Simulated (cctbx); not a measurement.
# What bonding does to the structure factors of ZrCu

ZrCu (space group Pm3̄m, No. 221), with a = 3.273 Å. Static structure factors of the conventional cell, from a density by PBE in GPAW (a 450 eV cutoff and 7 × 7 × 7 k-points), are set against those of free spherical atoms at the same places. The geometry is the one relaxed with PBE. The right panel gives the relative changes of the structure factors for X-rays and for electrons, without the weakest reflections.

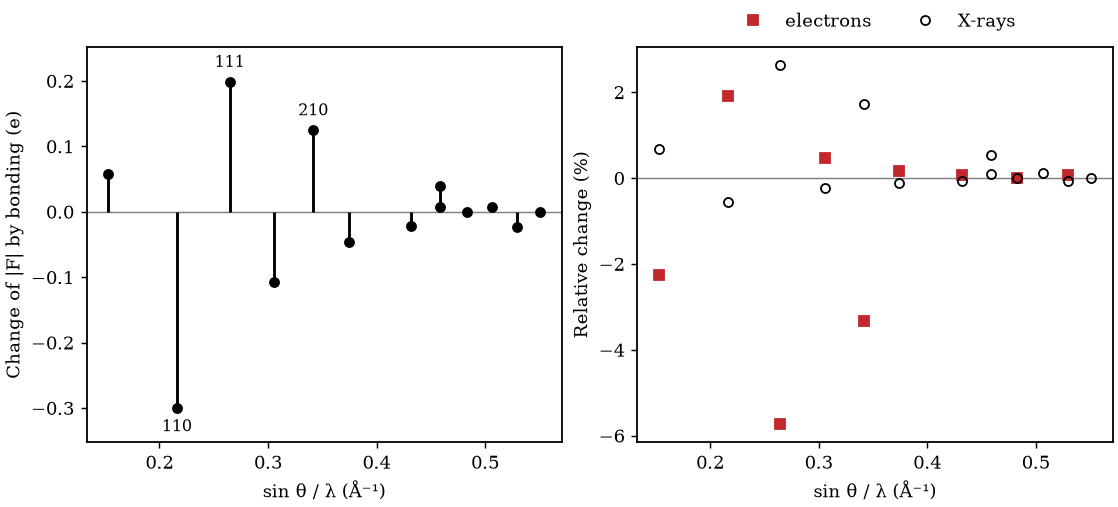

Among the reflections shown the largest change is on 110: |F| goes from 53.40 to 53.10 e, a change of −0.6 %. Electrons feel the nuclei and the electrons together, and at low angles the two nearly cancel, so the same change of density weighs more: for electrons the structure factor of 111 changes by −5.7 %, for X-rays by 2.6 %.

```
reflection  d (Å)  free atoms (e)  crystal (e)  change (e)
       100  3.273            8.45         8.51       0.058
       110  2.314           53.40        53.10      −0.300
       111  1.889            7.53         7.73       0.199
       200  1.636           46.44        46.33      −0.107
       210  1.464            7.25         7.37       0.125
       211  1.336           41.70        41.66      −0.046
       220  1.157           38.19        38.17      −0.022
       221  1.091            7.16         7.17       0.007
```

Values given without a source come from calculations.

Wall times in the study that this comes from, which may hold more runs than are used here (ZrCu), on shared hosts:

| program | run | level | atoms | k-mesh | cutoff | hardware | wall time |
| --- | --- | --- | --- | --- | --- | --- | --- |
| GPAW | SCF and density | PBE | 2 | 7×7×7 | 450 eV | 4 MPI ranks of Arm Neoverse N1 | 12 s |
| cctbx | structure factors | – | – | – | – | 1 thread of Arm Neoverse N1 | 0.53 s |

Each time is that of one step. Some steps read the files of earlier runs, which need not all be listed here.
